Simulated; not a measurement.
# Quasi-random alloys: (S,Se) by DFT and G0W0, part 3 of 3

How does the composition move the gap in (S,Se), and do the levels of theory agree on it?

LDA, HSE06 and G0W0, plane waves, PAW. Known limits of the many-body steps: not at the basis limit; no spin-orbit coupling; coarse k mesh.

So far. Step 8 (Cd2SeS, x = 0.5 (Se on 4 of 8 S sites): HSE06): The gap stands +1.27 eV against LDA. Step 9 (Cd4Se3S, x = 0.75 (Se on 6 of 8 S sites): LDA): In a supercell the zone is folded, so edges from different points of the primitive zone can meet at one k.

## Step 10: Cd4Se3S, x = 0.75 (Se on 6 of 8 S sites): HSE06

This step: DFT, HSE06, plane waves, PAW; PAW set soft_1.

Contents of input.yaml:

```yaml
crystal:
  lattice:
    - [-2.1018699504, -3.6405455451, 6.8637177542]
    - [-2.1006113359, -3.6383655608, -6.8621671382]
    - [4.2057091857, -7.2807747343, 0.000775308]
  atoms:
    - { symbol: Cd, position: [0.828569049, 0.8296627747, 0.8291947964] }
    - { symbol: Cd, position: [0.3475229118, 0.3375881276, 0.8273120604] }
    - { symbol: Cd, position: [0.8221412336, 0.8326987158, 0.3423692483] }
    - { symbol: Cd, position: [0.334646922, 0.334184357, 0.3340388584] }
    - { symbol: Cd, position: [0.9186857805, 0.4182232155, 0.1659611416] }
    - { symbol: Cd, position: [0.4145104819, 0.925067964, 0.1576307517] }
    - { symbol: Cd, position: [0.9077638455, 0.4088575712, 0.6708052036] }
    - { symbol: Cd, position: [0.4248349723, 0.9149001881, 0.6726879396] }
    - { symbol: Se, position: [0.0237471441, 0.6470185595, 0.8307777899] }
    - { symbol: S, position: [0.5223201963, 0.1458961958, 0.8303529487] }
    - { symbol: Se, position: [0.0160571914, 0.6472748144, 0.3359672997] }
    - { symbol: Se, position: [0.5215685002, 0.1422496038, 0.3368407016] }
    - { symbol: Se, position: [0.1084092018, 0.2290903054, 0.1631592984] }
    - { symbol: Se, position: [0.6020244911, 0.7332421141, 0.1640327003] }
    - { symbol: Se, position: [0.104524934, 0.2277963494, 0.6692222101] }
    - { symbol: S, position: [0.602673145, 0.7262491445, 0.6696470513] }
kpoints:
  mp_grid: { grid: [2, 2, 2] }
  band_path:
    path:
      - [0.0, 0.0, 0.0]
      - [0.5, 0.0, 0.0]
      - [0.0, 0.5, 0.0]
      - [0.0, 0.0, 0.5]
      - [0.5, 0.5, 0.5]
    npoints: 1
hamiltonian:
  xc: hse06
  pseudopotentials: { kind: paw, paw: { folder: soft_1 } }
scf:
  occupations: { method: fixed }
  n_extra_bands: 9
output:
  eigenvalues: true
```

On the command line:

```sh
> dft run input.yaml --threads 4 --pin off --max-ram 17510MiB --backend cpu --events-out ev --progress --plain --runs-dir out
```

Numbers of over 12 decimals in the logs are rounded to 6 here.

What it wrote:

```text
[...]
Crystal: 16 atoms, lattice volume = 420.083 Å³
Basis set: ecut = 420 eV, 8153 PW (Γ)
Bands: 143, of which v1, the nominal top of the filled ones, is band 134 counted from 1 (133 counted from 0)
Symmetry: 2 space group operations
[...]
k-points: 6 of 8
[...]
SCF iter   1: F=—  HF=-100667.154931 eV  |F-HF|=—  |Δ(HF+E_count)|=         —  Δρ=4.99e-2  dr2=1.08e1  ethr=1.00e-1  ⟨swp⟩=7.0  Hψ=2257  notcnv=0
[...]
Fermi energy:    7.221779 eV
[...]
--- Band table (eV; the first three rows and the last of 6) ---
  k-point 0: bands = [... 130 lower, 6.3529, 7.1438, 7.1981, 7.2218, 9.0384, 10.5853, 11.1833, 11.1851, ... 5 higher]
  k-point 1: bands = [... 130 lower, 6.5188, 6.6208, 6.7143, 6.9065, 10.8873, 10.9978, 11.8373, 11.8764, ... 5 higher]
  k-point 2: bands = [... 130 lower, 6.4120, 6.4400, 6.4833, 6.7050, 11.0532, 11.1073, 11.9505, 12.0449, ... 5 higher]
  k-point 5: bands = [... 130 lower, 6.0041, 6.0041, 6.3180, 6.3180, 11.6564, 11.6564, 11.8289, 11.8289, ... 5 higher]
[key lines of the parts left out:]
Free energy (F): -100705.243281 eV
```

Wall time 4.6 min (4 threads of Arm Neoverse V1, shared host); peak memory 5.7 GiB; 17 min of CPU time.

This step gave:

| Item | Value |
| --- | --- |
| gap | 1.817 eV |
| valence top at | Γ |
| conduction bottom at | Γ |
| least direct gap | 1.817 eV |

The gap stands +1.26 eV against LDA.

## Step 11: CdSe, x = 1 (Se on 8 of 8 S sites): LDA

This step: DFT, LDA, plane waves, PAW; PAW set soft_1.

Contents of input.yaml:

```yaml
crystal:
  lattice:
    - [-2.1235670336, -3.6781259955, 6.9431292021]
    - [-2.1235670336, -3.6781259955, -6.9431292021]
    - [4.2472640351, -7.356327028, 0.0]
  atoms:
    - { symbol: Cd, position: [0.8332904078, 0.8333973604, 0.8333122318] }
    - { symbol: Cd, position: [0.3332904078, 0.3333973604, 0.8333122318] }
    - { symbol: Cd, position: [0.8332904078, 0.8333973604, 0.3333122318] }
    - { symbol: Cd, position: [0.3332904078, 0.3333973604, 0.3333122318] }
    - { symbol: Cd, position: [0.9166026396, 0.4167095922, 0.1666877682] }
    - { symbol: Cd, position: [0.4166026396, 0.9167095922, 0.1666877682] }
    - { symbol: Cd, position: [0.9166026396, 0.4167095922, 0.6666877682] }
    - { symbol: Cd, position: [0.4166026396, 0.9167095922, 0.6666877682] }
    - { symbol: Se, position: [0.0208746105, 0.6457676579, 0.8333577316] }
    - { symbol: Se, position: [0.5208746105, 0.1457676579, 0.8333577316] }
    - { symbol: Se, position: [0.0208746105, 0.6457676579, 0.3333577316] }
    - { symbol: Se, position: [0.5208746105, 0.1457676579, 0.3333577316] }
    - { symbol: Se, position: [0.1042323421, 0.2291253895, 0.1666422684] }
    - { symbol: Se, position: [0.6042323421, 0.7291253895, 0.1666422684] }
    - { symbol: Se, position: [0.1042323421, 0.2291253895, 0.6666422684] }
    - { symbol: Se, position: [0.6042323421, 0.7291253895, 0.6666422684] }
kpoints:
  mp_grid: { grid: [4, 4, 4] }
  band_path:
    path:
      - [[0.0, 0.0, 0.0], [0.5, 0.0, 0.0]]
      - [[0.0, 0.5, 0.0], [0.0, 0.0, 0.0], [0.0, 0.0, 0.5]]
      - [[0.5, 0.5, 0.5], [0.0, 0.0, 0.0]]
    npoints: 10
hamiltonian:
  xc: lda
  pseudopotentials: { kind: paw, paw: { folder: soft_1 }, xc_functional: pbe }
scf:
  occupations: { method: fermi_dirac, width: 0.02 }
  n_extra_bands: 9
output:
  eigenvalues: true
  write_density: true
  write_potential: true
  elf: true
  volumetric_format: npy
```

What it wrote:

```text
[...]
Crystal: 16 atoms, lattice volume = 433.857 Å³
Basis set: ecut = 420 eV, 8469 PW (Γ)
Bands: 153, of which v1, the nominal top of the filled ones, is band 144 counted from 1 (143 counted from 0)
Symmetry: 16 space group operations
[...]
k-points: 18 of 64 (time reversal used)
[...]
--- Band table (eV; the first three rows and the last of 18) ---
  k-point 0: bands = [... 140 lower, 6.6916, 7.4472, 7.5143, 7.5144, 7.9760, 9.5526, 10.2525, 10.2525, ... 5 higher]
  k-point 1: bands = [... 140 lower, 6.4761, 6.8067, 7.3229, 7.3915, 9.0218, 10.2459, 10.4939, 10.6681, ... 5 higher]
  k-point 2: bands = [... 140 lower, 6.9358, 6.9358, 7.0938, 7.0938, 9.9923, 9.9923, 10.8611, 10.8611, ... 5 higher]
  k-point 17: bands = [... 140 lower, 6.5257, 6.5257, 6.5257, 6.5257, 10.7492, 10.7492, 10.7492, 10.7492, ... 5 higher]
[key lines of the parts left out:]
SCF converged after 9 iterations
Free energy (F): -108018.392027 eV
Fermi energy:    7.752323 eV
```

Run time: 1.7 min. Hardware: 4 threads; peak memory 3 GiB; 6.6 min of CPU time.

This step gave:

| Quantity | Value |
| --- | --- |
| gap | 0.4616 eV |
| valence top at | Γ |
| conduction bottom at | Γ |
| least direct gap | 0.4616 eV |

In a supercell the zone is folded, so edges from different points of the primitive zone can meet at one k.

The electronic bands at the labelled points (eV, zero at the top of the highest nominally filled band):

```tsv
point	band 141	band 142	band 143	band 144	band 145	band 146	band 147	band 148
Γ	-0.82	-0.07	0.00	0.00	0.46	2.04	2.74	2.74
X	-0.75	-0.75	-0.60	-0.60	2.60	2.60	3.47	3.47
jump to Y	-0.75	-0.75	-0.60	-0.60	2.60	2.60	3.47	3.47
Γ	-0.82	-0.07	0.00	0.00	0.46	2.04	2.74	2.74
Z	-0.58	-0.58	-0.42	-0.42	2.48	2.48	3.35	3.35
jump to R	-0.99	-0.99	-0.99	-0.99	3.23	3.23	3.23	3.23
Γ	-0.82	-0.07	0.00	0.00	0.46	2.04	2.74	2.74
```

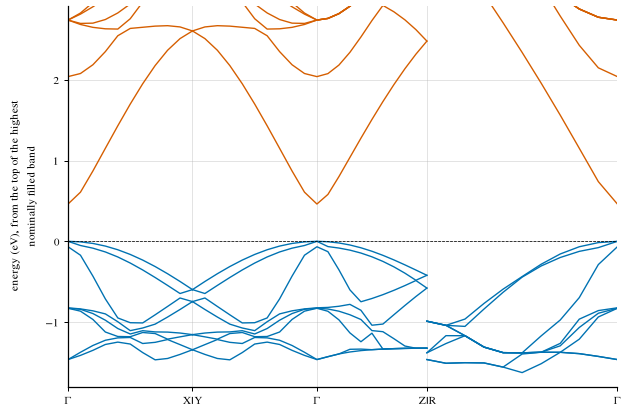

Electronic bands along the path; lines of filled and empty bands in two colours.

The structure is hexagonal, space group P6_3mc (No. 186). Conventional cell: a = 4.247 Å, b = 4.247 Å, c = 6.943 Å, α = 90.00°, β = 90.00°, γ = 120.00°. Cd has 4 Se at 2.60 to 2.61 Å nearest. Nearest to Se lie 4 Cd at 2.60 to 2.61 Å. It derives from CdS. Farther neighbours and most contacts between anions are not listed.

The structure was relaxed with LDA.

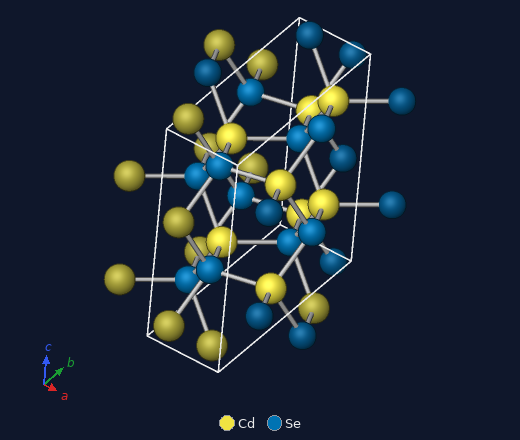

The cell of this member (cadmium yellow, selenium blue). Some periodic images of atoms are drawn too.

## Step 12: CdSe, x = 1 (Se on 8 of 8 S sites): HSE06

This step: DFT, HSE06, plane waves, PAW; PAW set soft_1.

Edit input.yaml of step 11 so:

```diff
@@ -23,14 +23,16 @@
 kpoints:
-  mp_grid: { grid: [4, 4, 4] }
+  mp_grid: { grid: [2, 2, 2] }
   band_path:
     path:
-      - [[0.0, 0.0, 0.0], [0.5, 0.0, 0.0]]
-      - [[0.0, 0.5, 0.0], [0.0, 0.0, 0.0], [0.0, 0.0, 0.5]]
-      - [[0.5, 0.5, 0.5], [0.0, 0.0, 0.0]]
-    npoints: 10
+      - [0.0, 0.0, 0.0]
+      - [0.5, 0.0, 0.0]
+      - [0.0, 0.5, 0.0]
+      - [0.0, 0.0, 0.5]
+      - [0.5, 0.5, 0.5]
+    npoints: 1
 hamiltonian:
-  xc: lda
-  pseudopotentials: { kind: paw, paw: { folder: soft_1 }, xc_functional: pbe }
+  xc: hse06
+  pseudopotentials: { kind: paw, paw: { folder: soft_1 } }
 scf:
-  occupations: { method: fermi_dirac, width: 0.02 }
+  occupations: { method: fixed }
   n_extra_bands: 9
@@ -38,5 +40 @@
   eigenvalues: true
-  write_density: true
-  write_potential: true
-  elf: true
-  volumetric_format: npy
```

What it wrote:

```text
[...]
Crystal: 16 atoms, lattice volume = 433.857 Å³
Basis set: ecut = 420 eV, 8469 PW (Γ)
Bands: 153, of which v1, the nominal top of the filled ones, is band 144 counted from 1 (143 counted from 0)
Symmetry: 16 space group operations
[...]
k-points: 5 of 8
[...]
SCF iter   1: F=—  HF=-109801.373877 eV  |F-HF|=—  |Δ(HF+E_count)|=         —  Δρ=5.22e-2  dr2=1.08e1  ethr=1.00e-1  ⟨swp⟩=6.8  Hψ=1979  notcnv=0
[...]
Fermi energy:    7.259532 eV
[...]
--- Band table (eV; the first three rows and the last of 5) ---
  k-point 0: bands = [... 140 lower, 6.3914, 7.2003, 7.2578, 7.2595, 8.9731, 10.5030, 11.1333, 11.1333, ... 5 higher]
  k-point 1: bands = [... 140 lower, 6.6681, 6.6681, 6.8162, 6.8162, 10.9151, 10.9151, 11.7821, 11.7821, ... 5 higher]
  k-point 2: bands = [... 140 lower, 6.4853, 6.4853, 6.6322, 6.6322, 11.0401, 11.0401, 11.9333, 11.9333, ... 5 higher]
  k-point 4: bands = [... 140 lower, 6.2209, 6.2209, 6.2209, 6.2209, 11.6930, 11.6930, 11.6930, 11.6930, ... 5 higher]
[key lines of the parts left out:]
Free energy (F): -109841.204905 eV
```

Wall time 4.3 min (4 threads); peak memory 5.1 GiB.

This step gave:

* gap: 1.714 eV
* valence top at: Γ
* conduction bottom at: Γ
* least direct gap: 1.714 eV

The gap stands +1.25 eV against LDA.

## Step 13: The series together

Gaps in eV; G0W0 is the gap on the mesh, lowered by the amount that the mesh misses the start's edges, a rough step that assumes the same correction there; * marks bindings not settled in the k mesh.

```tsv
member	atoms	space group	LDA	HSE06	spin-orbit change	G0W0	exciton binding	GW time
CdS, x = 0 (Se on 0 of 8 S sites)	16	P6_3mc	1.03	2.36	-	1.87	-	15 min
Cd4SeS3, x = 0.25 (Se on 2 of 8 S sites)	16	Cc	0.83	2.13	-	-	-	-
Cd2SeS, x = 0.5 (Se on 4 of 8 S sites)	16	P1	0.68	1.95	-	-	-	-
Cd4Se3S, x = 0.75 (Se on 6 of 8 S sites)	16	Cc	0.56	1.82	-	-	-	-
CdSe, x = 1 (Se on 8 of 8 S sites)	16	P6_3mc	0.46	1.71	-	-	-	-
```

## Step 14: Results

```json
{
  "CdS, x = 0 (Se on 0 of 8 S sites)": "LDA 1.03, HSE06 2.36, G0W0 1.87 eV",
  "Cd4SeS3, x = 0.25 (Se on 2 of 8 S sites)": "LDA 0.83, HSE06 2.13 eV",
  "Cd2SeS, x = 0.5 (Se on 4 of 8 S sites)": "LDA 0.68, HSE06 1.95 eV",
  "Cd4Se3S, x = 0.75 (Se on 6 of 8 S sites)": "LDA 0.56, HSE06 1.82 eV",
  "CdSe, x = 1 (Se on 8 of 8 S sites)": "LDA 0.46, HSE06 1.71 eV"
}
```

What this shows: No sound G0W0 result stands for x = 0.25 (Se on 2 of 8 S sites), x = 0.5 (Se on 4 of 8 S sites), x = 0.75 (Se on 6 of 8 S sites) and x = 1 (Se on 8 of 8 S sites): the run was not made, did not end or was set aside. The structures are generated and relaxed with symmetry kept; the mixed members are model cells. Bands and cutoff are finite, so the gap is not at the basis limit. The miss can reach some tenths of an eV and take either sign; the mesh is an error of its own. The 2×2×2 mesh is coarse for this cell (its supercell is 16 Å along the shortest edge). The RPA ε∞ on it, from the LDA start, is 12.01, 12.95 and 13.06; such meshes misread the long-range screening, most where the gap is narrow. The many-body steps are scalar-relativistic: spin-orbit coupling is not in them.

[Paths, hosts, dates, memory and timing lines, banners, echoed tables and standing remarks are left out of the program output.]

[Logs are printed without paths, hosts, clocks, repeated set-up lines and the standing remarks that a program may print on its own settings, such as how far it seeks lower states.]

[Runs of the session that timed out or met a known fault of the program may be left out.]

[Cells called generated may have been cut or substituted from an entry of the Crystallography Open Database or the Materials Project.]

[Hosts, paths, dates, database ids (printed as entryN), source tags and the programs' standing remarks are cut or masked in the printed files.]
